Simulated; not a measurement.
**Geometry relaxation of TaN (part 1 of 2)**

TaN (2 atoms in the cell), computed with DFT, PBE, PAW with the program's default frozen-core files, scalar-relativistic, no spin polarisation.

The structure was built on a prototype by a generator; it need not be a known phase. It belongs to a series of runs on one base structure; here: bulk cell relaxed. Figures and captions count atoms from 1; the log counts them from 0 in places.

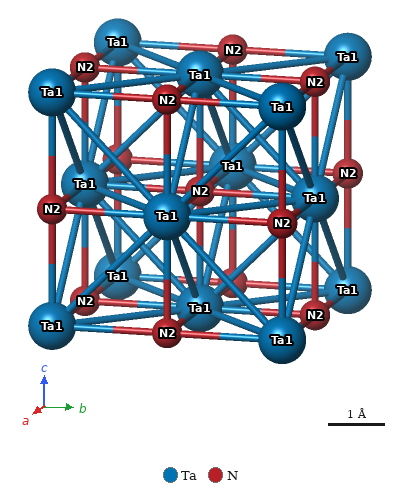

The structure as given in the input (ball-and-stick view of the cell 4 times as large as that of the calculation, set on its symmetry axes, seen at an oblique angle; atoms are numbered from 1 in the order of the input).

Input
```yaml
crystal:
  lattice:
    - [0.0, 2.15443469, 2.15443469]
    - [2.15443469, 0.0, 2.15443469]
    - [2.15443469, 2.15443469, 0.0]
  atoms:
    - { symbol: Ta, position: [0.0, 0.0, 0.0] }
    - { symbol: "N", position: [0.5, 0.5, 0.5] }
kpoints:
  mp_grid: { grid: [17, 17, 17] }
scf:
  occupations: { method: fermi_dirac, width: 0.08 }
hamiltonian:
  xc: pbe
  pseudopotentials: { kind: paw }
output:
  forces: true
  stress: true
relax:
  f_tol: 0.005
  max_steps: 40
  cell: {}
```

Run on 1 thread of Intel Xeon (Granite Rapids), 64 GiB of memory available, shared host.

Launched with:
```bash
dft run input.yaml --threads 1 --pin off --max-ram 3584MiB --backend cpu --events-out ev --progress --plain --runs-dir out
```

The program's output
```
Engine: dft, x86_64-unknown-linux-gnu
Pseudopotentials: kind: paw
Pseudopotential: Ta, paw, valence charge 13, recommended cutoff 420 eV (normal), Ta.paw
Pseudopotential: N, paw, valence charge 5, recommended cutoff 420 eV (normal), N.paw
Functional definition: PBE
  parameter kappa = 0.804
  parameter beta = 0.06672455060314922
  exchange = pbe_x(kappa = kappa, mu = beta*pi^2/3)
  correlation = pbe_c(beta = beta)
Crystal: 2 atoms, lattice volume = 20.000 Å³
Basis set: ecut = 420 eV, 387 PW (Γ), exchange–correlation on 48×48×48 points (8 copies of the dense FFT grid, shifted against one another)
Bands: 13, of which v1, the nominal top of the filled ones, is band 9 counted from 1 (8 counted from 0)
Symmetry: 48 space group operations
Space group: Fm-3m (ITA 225), of the structure as read, at distance tolerance 2.7e-5 Å
k-points: 165 of 4913
Non-local potential: Ta, projectors of the file, l = 0: 3, l = 1: 2, l = 2: 2, l = 3: 1
Non-local potential: N, projectors of the file, l = 0: 2, l = 1: 2, l = 2: 1
PAW form: soft (Blöchl's): semilocal exchange-correlation on the pseudo side does not see the compensation charge
PAW one-centre angular grid: Ta, 590 points (default); XC on 64 Gauss nodes
PAW one-centre angular grid: N, 110 points (default); XC on 64 Gauss nodes
Initial density: superposition of atomic densities (neutral atoms: chi_scale 0, normalization atom), corrected by the library's trained network
Initial wavefunctions: pseudopotential atomic-orbital guess
Functional: x = pbe(κ = 0.804, μ = 0.2195149727645171), c = pbe(β = 0.06672455060314922)
SCF iter   1: F=—  HF=-10317.798245 eV  |F-HF|=—  |Δ(HF+E_count)|=         —  Δρ=2.60e-3  dr2=1.28e-3  ethr=1.77e-3  ⟨swp⟩=5.9  Hψ=25494  notcnv=0  defer=94
automatic band count: the SCF goes on with 17 bands, as 13 were too few: the levels above may hold too much charge
preconditioner: auto → none  [metal: Δε(μ)=0.064 eV  Ē_g=16.325 eV  σ=0.080 eV  W_gap=0.19  n_scr=8 (ndim 8)  ℏωp=26.3 eV  f_vac=0.000  D(μ)=0.65/eV (n_scr^D=0)  sad-step TF]
SCF iter   2: F=—  HF=-10317.797930 eV  |F-HF|=—  |Δ(HF+E_count)|=   3.15e-4  Δρ=1.68e-3  dr2=5.95e-4  ethr=7.09e-6  ⟨swp⟩=1.4  Hψ=4331  notcnv=0  defer=95
SCF iter   3: F=—  HF=-10317.797912 eV  |F-HF|=—  |Δ(HF+E_count)|=   1.84e-5  Δρ=3.42e-4  dr2=1.52e-5  ethr=3.30e-6  ⟨swp⟩=2.2  Hψ=3303  notcnv=0  defer=95
SCF iter   4: F=—  HF=-10317.797904 eV  |F-HF|=—  |Δ(HF+E_count)|=   7.80e-6  Δρ=6.69e-5  dr2=4.92e-7  ethr=8.46e-8  ⟨swp⟩=2.2  Hψ=3564  notcnv=0  defer=95
iter 5 did not close the SCF: its close was put off for the readings that it lacked (scf_convergence_deferred on its scf_iter line)
SCF iter   5: F=-10317.797904 eV  HF=-10317.797904 eV  |F-HF|=1.41e-8  |Δ(HF+E_count)|=   3.20e-7  Δρ=1.28e-5  dr2=2.37e-8  ethr=2.73e-9  ⟨swp⟩=2.5  Hψ=3561  notcnv=0  defer=95
SCF iter   6: F=-10317.797904 eV  HF=-10317.797904 eV  |F-HF|=9.31e-10  |Δ(HF+E_count)|=   3.10e-9  Δρ=3.80e-6  dr2=1.55e-9  ethr=1.31e-10  ⟨swp⟩=2.1  Hψ=7715  notcnv=0
SCF 1 converged in 6 iterations: F = -10317.797904 eV  dr2 = 1.55e-9
  greatest PAW one-centre occupation: 0.999 electrons in one spin orbital (limit 2), on the Ta atom at site 0 (counted from 0), in its partial waves of l = 0
relax step   1: F+E_penalty+E_count = -10317.79790426 eV  Δ(F+E_penalty+E_count) = +0.000e0 eV  max|allowed force component| = 5.621e-30 eV/Å  Δτ_max = 0.0000 Å  P = +28.935 GPa  Ω = 20.000 Å³  (6 SCF iters, dr2 threshold 1.00e-7 eV, accepted)
Crystal: 2 atoms, lattice volume = 21.983 Å³
Basis set: ecut = 420 eV, 411 PW (Γ), exchange–correlation on 48×48×48 points (8 copies of the dense FFT grid, shifted against one another)
Bands: 17, of which v1, the nominal top of the filled ones, is band 9 counted from 1 (8 counted from 0)
Initial density: handed on by an earlier stage of this run
Initial wavefunctions: those handed on with the density
iter 1 solved again at ethr=3.56e-4 eV; its pass at ethr=3.10e-3 eV (dr2=6.42e-2 eV) is discarded
SCF iter   1: F=—  HF=-10317.925024 eV  |F-HF|=—  |Δ(HF+E_count)|=         —  Δρ=1.70e-2  dr2=6.44e-2  ethr=3.56e-4  ⟨swp⟩=1.5  Hψ=17503  notcnv=0
preconditioner: auto → none  [metal: Δε(μ)=0.023 eV  Ē_g=15.068 eV  σ=0.080 eV  W_gap=0.07  n_scr=8 (ndim 8)  ℏωp=25.0 eV  f_vac=0.000  D(μ)=0.77/eV (n_scr^D=8)]
SCF iter   2: F=—  HF=-10317.912277 eV  |F-HF|=—  |Δ(HF+E_count)|=   1.27e-2  Δρ=6.80e-3  dr2=1.20e-2  ethr=3.56e-4  ⟨swp⟩=2.0  Hψ=3425  notcnv=0
SCF iter   3: F=—  HF=-10317.909706 eV  |F-HF|=—  |Δ(HF+E_count)|=   2.57e-3  Δρ=7.94e-4  dr2=1.29e-4  ethr=6.66e-5  ⟨swp⟩=1.2  Hψ=2913  notcnv=0
SCF iter   4: F=—  HF=-10317.909690 eV  |F-HF|=—  |Δ(HF+E_count)|=   1.56e-5  Δρ=1.07e-4  dr2=1.95e-6  ethr=7.18e-7  ⟨swp⟩=1.7  Hψ=3278  notcnv=0
iter 5 did not close the SCF: its close was put off for the readings that it lacked (scf_convergence_deferred on its scf_iter line)
SCF iter   5: F=-10317.909690 eV  HF=-10317.909690 eV  |F-HF|=1.00e-8  |Δ(HF+E_count)|=   1.05e-7  Δρ=9.94e-6  dr2=9.71e-9  ethr=1.08e-8  ⟨swp⟩=2.4  Hψ=3631  notcnv=0
SCF iter   6: F=-10317.909690 eV  HF=-10317.909690 eV  |F-HF|=3.44e-10  |Δ(HF+E_count)|=   9.78e-9  Δρ=1.39e-6  dr2=4.14e-10  ethr=5.39e-11  ⟨swp⟩=2.0  Hψ=8223  notcnv=0
SCF 2 converged in 6 iterations: F = -10317.909690 eV  dr2 = 4.14e-10
relax step   2: F+E_penalty+E_count = -10317.90969038 eV  Δ(F+E_penalty+E_count) = -1.118e-1 eV  max|allowed force component| = 2.465e-30 eV/Å  Δτ_max = 0.0000 Å  P = -6.947 GPa  Ω = 21.983 Å³  energy of the carried Pulay correction = -6.278e-3 eV  (6 SCF iters, dr2 threshold 2.00e-7 eV, accepted)
Crystal: 2 atoms, lattice volume = 21.569 Å³
iter 1 solved again at ethr=1.17e-5 eV; its pass at ethr=3.10e-3 eV (dr2=2.10e-3 eV) is discarded
SCF iter   1: F=—  HF=-10317.921617 eV  |F-HF|=—  |Δ(HF+E_count)|=         —  Δρ=3.07e-3  dr2=2.03e-3  ethr=1.17e-5  ⟨swp⟩=2.4  Hψ=16385  notcnv=0
preconditioner: auto → none  [metal: Δε(μ)=0.055 eV  Ē_g=15.380 eV  σ=0.080 eV  W_gap=0.17  n_scr=8 (ndim 8)  ℏωp=25.3 eV  f_vac=0.000  D(μ)=0.72/eV (n_scr^D=0)]
SCF iter   2: F=—  HF=-10317.921215 eV  |F-HF|=—  |Δ(HF+E_count)|=   4.01e-4  Δρ=1.16e-3  dr2=3.43e-4  ethr=1.13e-5  ⟨swp⟩=1.0  Hψ=2805  notcnv=0
SCF iter   3: F=—  HF=-10317.921133 eV  |F-HF|=—  |Δ(HF+E_count)|=   8.21e-5  Δρ=1.71e-4  dr2=6.79e-6  ethr=1.90e-6  ⟨swp⟩=1.0  Hψ=2825  notcnv=0
SCF iter   4: F=—  HF=-10317.921131 eV  |F-HF|=—  |Δ(HF+E_count)|=   1.86e-6  Δρ=2.44e-5  dr2=1.06e-7  ethr=3.77e-8  ⟨swp⟩=1.3  Hψ=2988  notcnv=0
iter 5 did not close the SCF: its close was put off for the readings that it lacked (scf_convergence_deferred on its scf_iter line)
SCF iter   5: F=-10317.921131 eV  HF=-10317.921131 eV  |F-HF|=1.04e-10  |Δ(HF+E_count)|=   2.48e-8  Δρ=4.77e-6  dr2=2.74e-9  ethr=5.91e-10  ⟨swp⟩=2.3  Hψ=4145  notcnv=0
SCF iter   6: F=-10317.921131 eV  HF=-10317.921131 eV  |F-HF|=5.64e-11  |Δ(HF+E_count)|=   1.15e-9  Δρ=7.94e-7  dr2=8.53e-11  ethr=1.52e-11  ⟨swp⟩=1.6  Hψ=7234  notcnv=0
SCF 3 converged in 6 iterations: F = -10317.921131 eV  dr2 = 8.53e-11
relax step   3: F+E_penalty+E_count = -10317.92113126 eV  Δ(F+E_penalty+E_count) = -1.144e-2 eV  max|allowed force component| = 1.413e-30 eV/Å  Δτ_max = 0.0000 Å  P = -0.829 GPa  Ω = 21.569 Å³  energy of the carried Pulay correction = -5.017e-3 eV  (6 SCF iters, dr2 threshold 2.00e-7 eV, accepted)
Crystal: 2 atoms, lattice volume = 21.516 Å³
iter 1 solved again at ethr=2.06e-7 eV; its pass at ethr=3.10e-3 eV (dr2=3.71e-5 eV) is discarded
SCF iter   1: F=—  HF=-10317.921441 eV  |F-HF|=—  |Δ(HF+E_count)|=         —  Δρ=4.06e-4  dr2=3.55e-5  ethr=2.06e-7  ⟨swp⟩=2.5  Hψ=14940  notcnv=0
preconditioner: auto → none  [metal: Δε(μ)=0.031 eV  Ē_g=15.406 eV  σ=0.080 eV  W_gap=0.09  n_scr=8 (ndim 8)  ℏωp=25.3 eV  f_vac=0.000  D(μ)=0.72/eV (n_scr^D=0)]
SCF iter   2: F=—  HF=-10317.921432 eV  |F-HF|=—  |Δ(HF+E_count)|=   8.71e-6  Δρ=1.52e-4  dr2=5.89e-6  ethr=1.97e-7  ⟨swp⟩=1.0  Hψ=2805  notcnv=0
iter 3 did not close the SCF: its close was put off for the readings that it lacked (scf_convergence_deferred on its scf_iter line)
SCF iter   3: F=-10317.921431 eV  HF=-10317.921431 eV  |F-HF|=9.67e-8  |Δ(HF+E_count)|=   1.44e-6  Δρ=2.41e-5  dr2=1.37e-7  ethr=3.27e-8  ⟨swp⟩=1.0  Hψ=2805  notcnv=0
iter 4 did not close the SCF: its close was put off for the readings that it lacked (scf_convergence_deferred on its scf_iter line)
SCF iter   4: F=-10317.921431 eV  HF=-10317.921431 eV  |F-HF|=8.93e-10  |Δ(HF+E_count)|=   3.45e-8  Δρ=3.36e-6  dr2=2.02e-9  ethr=7.60e-10  ⟨swp⟩=1.3  Hψ=2916  notcnv=0
iter 5 did not close the SCF: its close was put off for the readings that it lacked (scf_convergence_deferred on its scf_iter line)
SCF iter   5: F=-10317.921431 eV  HF=-10317.921431 eV  |F-HF|=1.27e-11  |Δ(HF+E_count)|=  5.68e-10  Δρ=6.85e-7  dr2=5.69e-11  ethr=1.12e-11  ⟨swp⟩=2.1  Hψ=4150  notcnv=0
SCF iter   6: F=-10317.921431 eV  HF=-10317.921431 eV  |F-HF|=5.46e-12  |Δ(HF+E_count)|=  2.91e-11  Δρ=1.19e-7  dr2=1.98e-12  ethr=1.00e-12  ⟨swp⟩=1.0  Hψ=6284  notcnv=0
SCF 4 converged in 6 iterations: F = -10317.921431 eV  dr2 = 1.98e-12
relax step   4: F+E_penalty+E_count = -10317.92143098 eV  Δ(F+E_penalty+E_count) = -2.997e-4 eV  max|allowed force component| = 3.418e-30 eV/Å  Δτ_max = 0.0000 Å  P = -0.004 GPa  Ω = 21.516 Å³  energy of the carried Pulay correction = -4.854e-3 eV  (6 SCF iters, dr2 threshold 2.00e-7 eV, accepted)
Initial wavefunctions: pseudopotential atomic-orbital guess (no wavefunctions were taken with the density)
iter 1 solved again at ethr=7.21e-8 eV; its pass at ethr=3.10e-3 eV (dr2=1.30e-5 eV) is discarded
SCF iter   1: F=—  HF=-10317.928331 eV  |F-HF|=—  |Δ(HF+E_count)|=         —  Δρ=6.95e-4  dr2=1.15e-5  ethr=7.21e-8  ⟨swp⟩=2.9  Hψ=20681  notcnv=0
preconditioner: auto → none  [metal: Δε(μ)=0.030 eV  Ē_g=15.404 eV  σ=0.080 eV  W_gap=0.09  n_scr=8 (ndim 8)  ℏωp=25.3 eV  f_vac=0.000  D(μ)=0.72/eV (n_scr^D=0)]
SCF iter   2: F=—  HF=-10317.928411 eV  |F-HF|=—  |Δ(HF+E_count)|=   8.05e-5  Δρ=3.35e-4  dr2=1.97e-6  ethr=6.38e-8  ⟨swp⟩=2.1  Hψ=3521  notcnv=0
SCF iter   3: F=—  HF=-10317.928438 eV  |F-HF|=—  |Δ(HF+E_count)|=   2.69e-5  Δρ=3.17e-5  dr2=2.54e-8  ethr=1.10e-8  ⟨swp⟩=2.0  Hψ=3556  notcnv=0
SCF iter   4: F=—  HF=-10317.928438 eV  |F-HF|=—  |Δ(HF+E_count)|=   2.32e-7  Δρ=1.73e-6  dr2=3.56e-10  ethr=1.41e-10  ⟨swp⟩=2.1  Hψ=3681  notcnv=0
iter 5 did not close the SCF: its close was put off for the readings that it lacked (scf_convergence_deferred on its scf_iter line)
SCF iter   5: F=-10317.928438 eV  HF=-10317.928438 eV  |F-HF|=7.28e-12  |Δ(HF+E_count)|=  3.27e-11  Δρ=3.76e-7  dr2=1.13e-11  ethr=1.98e-12  ⟨swp⟩=2.1  Hψ=4178  notcnv=0
SCF iter   6: F=-10317.928438 eV  HF=-10317.928438 eV  |F-HF|=0.00e0  |Δ(HF+E_count)|=  1.09e-11  Δρ=1.85e-8  dr2=5.33e-14  ethr=1.00e-12  ⟨swp⟩=4.0  Hψ=9918  notcnv=0
SCF 5 converged in 6 iterations: F = -10317.928438 eV  dr2 = 5.33e-14
relax step   5: F+E_penalty+E_count = -10317.92843826 eV  Δ(F+E_penalty+E_count) = -7.007e-3 eV  max|allowed force component| = 5.292e-30 eV/Å  Δτ_max = 0.0000 Å  P = +0.463 GPa  Ω = 21.516 Å³  stress off target by 4.63e-1 GPa  SCF on the basis re-selected at this cell (its energy is not comparable with the rows above)  (6 SCF iters)
basis re-selected at this cell: Δ(F+E_penalty+E_count) = -7.007e-3 eV, ΔP = +0.467 GPa vs the last step (what re-selecting the basis moved, of the pressure what is left beyond the Pulay correction that the steps carried, after the strain that the cell walked since its last selection, with what the two solves' SCF thresholds leave and, on support functions, any second-order correction that the steps lacked; it is no measure of the basis error at this ecutwfc). This SCF's stress stands 4.63e-1 GPa from its target on what of the cell is left free (relax.cell.stress_tol is 5.00e-2 GPa) and its largest allowed force component is 5.29e-30 eV/Å (relax.f_tol is 5.00e-3 eV/Å): not within both, so this SCF does not close the relaxation
Crystal: 2 atoms, lattice volume = 21.546 Å³
iter 1 solved again at ethr=6.45e-8 eV; its pass at ethr=3.10e-3 eV (dr2=1.16e-5 eV) is discarded
```

The run behind this (2 atoms in its input) took 9.9 s on one thread of Intel Xeon 6975P-C (Granite Rapids). The machine was shared, so the time is rough. The program was a development build.
